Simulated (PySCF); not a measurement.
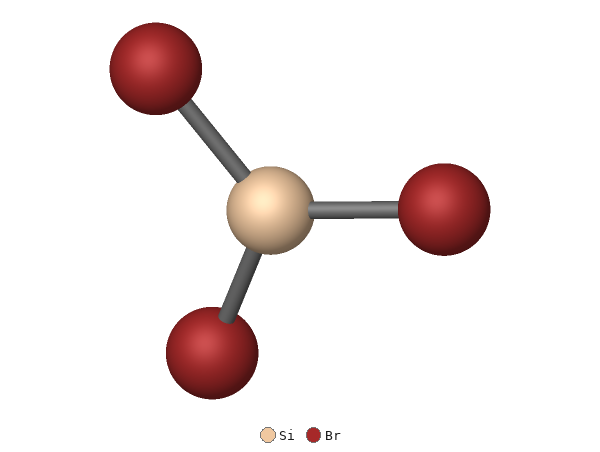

The picture shows a molecular structure as a ball-and-stick model. Every bond is drawn as one stick, whatever its order.

The species has charge +1 and is a spin singlet.

Describe the molecule.

It has 4 atoms: 1 silicon and 3 bromine (SiBr₃⁺). The point group is D3h. All atoms lie on one plane. Coordination: 1 Si trigonal planar.

More results for the same structure follow; atom numbers are the same in all pictures, views and colours differ. Computed geometry: B3LYP/def2-SVP optimisation.

### Shape

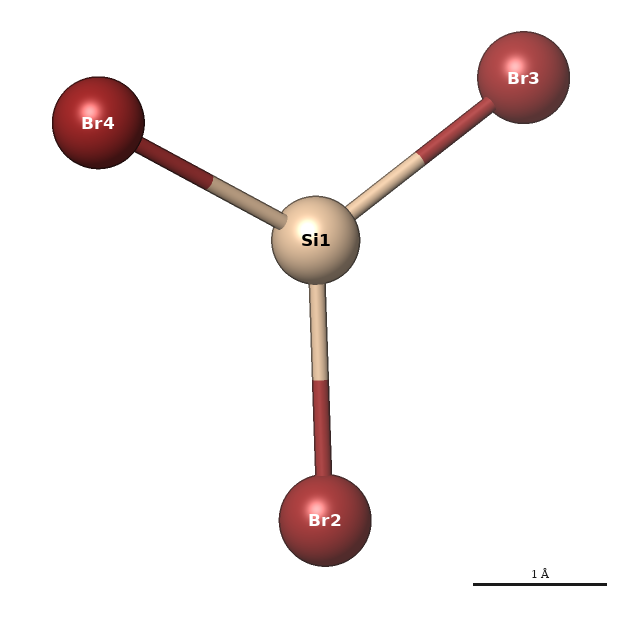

Numbered structure.

List the bonds and their lengths.

| bond | length (Å) |
| --- | --- |
| Si1–Br2 | 2.138 |
| Si1–Br3 | 2.138 |
| Si1–Br4 | 2.138 |

### Electronic properties

Method: RKS-based B3LYP, Si def2-SVP, Br def2-SVP; non-relativistic; density fitting (PySCF 2.14.0).

Computed properties:

- HOMO energy (Kohn–Sham orbital): −13.82 eV
- LUMO energy (Kohn–Sham orbital): −8.48 eV
- HOMO–LUMO gap: 5.34 eV
- mean static polarisability: 67.9 bohr³
- ideal-gas entropy at 298 K (rigid rotor, harmonic): 340.1 J/(mol K)
- harmonic zero-point energy: 11.2 kJ/mol

### Thermal motion

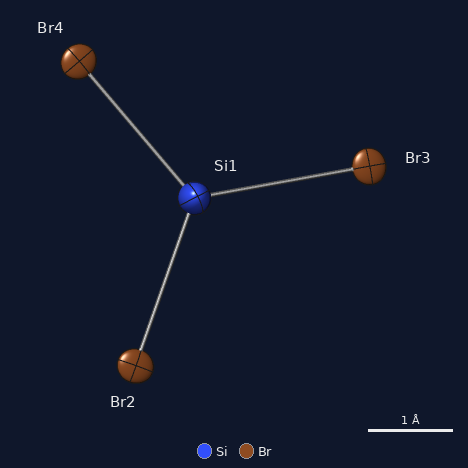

Displacement ellipsoids at the 50 % level, enlarged 2 times, from the internal vibrations of the free molecule (harmonic, no overall translation or rotation; no half-axis is drawn under 0.075 Å). Vibrations computed with RKS-based B3LYP, Si def2-SVP, Br def2-SVP; non-relativistic; density fitting (PySCF 2.14.0). Temperature: 600 K.

Which atom has the largest mean-square displacement?

Answer. Si1, with U_eq = 0.0068 Å².

Give the displacement parameters, one line for each set of equivalent atoms.

```tsv
atom	U_eq (Å²)	rms amplitudes (Å)
Si1	0.0068	0.065, 0.065, 0.110
Br2, Br3, Br4	0.0032	0.013, 0.067, 0.072
```

### Charges

The questions are on Mulliken charges. Properties computed with RKS-based B3LYP, Si def2-SVP, Br def2-SVP; non-relativistic; density fitting (PySCF 2.14.0).

List the Mulliken charges.

| atom | value (e) |
| --- | --- |
| Si1 | 0.68 |
| Br2 | 0.11 |
| Br3 | 0.11 |
| Br4 | 0.11 |

Mulliken values depend strongly on the basis set and can even reverse the polarity of a bond.

The PySCF run behind this (4 atoms in its input) needed 25 s of wall time on 4 threads (processor not recorded).
